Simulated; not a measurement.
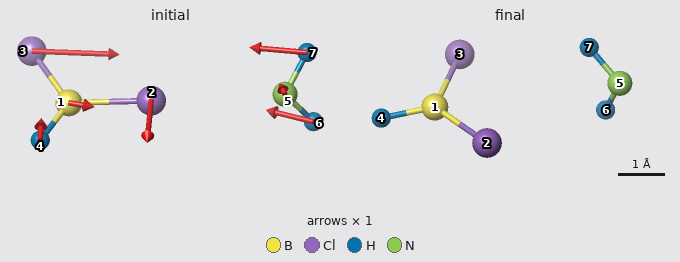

The structure of BNH3Cl2 (multiplicity 2) before (left) and after (right) a relaxation, at one scale. The red arrows give the displacements, at their true length.

The picture is a ball-and-stick view, seen at a tilt.

The run was meant to prepare an end point of a later path (reaction) calculation, from a guessed geometry; whether the relaxed structure still is that end point isn't judged here.

These are results of an electronic-structure code, UKS PBE0-D4/def2-SVP, not measurements.

Input file:
```yaml
crystal:
  periodic: [false, false, false]
  atoms:
    - { symbol: B, position_ang: [0.025726, 0.001742, -0.23255] }
    - { symbol: Cl, position_ang: [-0.098931, 0.055167, 1.571215] }
    - { symbol: Cl, position_ang: [1.582899, -0.022398, -1.001328] }
    - { symbol: H, position_ang: [-0.979099, -0.012535, -0.889503] }
    - { symbol: "N", position_ang: [-0.189003, 0.110066, 4.505099] }
    - { symbol: H, position_ang: [-0.301282, -0.745875, 5.074047] }
    - { symbol: H, position_ang: [0.539989, 0.613833, 5.038019] }
magnetization:
  spin_polarized: true
  initial_magnetization: 1
basis:
  gaussian: { orbitals: def2-SVP }
hamiltonian:
  xc: pbe0
  dispersion: d4
relax:
  f_tol: 0.03
  max_steps: 50
```

Run as
```bash
dft run input.yaml --threads 2 --pin off --max-ram 3072MiB --backend cpu --events-out ev --progress --plain --runs-dir out
```

Summarise the run.

Over 34 accepted moves (43 points after the start) the energy falls by 2.91 kcal/mol. The largest force component goes from 1.7 to 0.018 eV/Å. The line search rejected the trial steps at points 4, 7, 11, 13, 20, 22, 28, 36 and more of the run, counted from 0. The forces were under the threshold at step 6 (counted from 0), but the run went on from there. Cl3 moves most after the best rigid fit: 1.93 Å. Largest moves by element: Cl 1.93 Å, H 1.28 Å, B 0.60 Å, N 0.33 Å. Among the contacts that change: B1–Cl2 1.809 → 1.736 Å, B1–Cl3 1.737 → 1.743 Å. The run took 82 s on 2 threads of Intel(R) Xeon(R) Platinum 8488C (Sapphire Rapids), on a shared host, peak memory 0.24 GiB.

Limits of the set-up: the start holds two separate molecules, 2.9 Å apart at their closest, whose relative position is a soft coordinate.
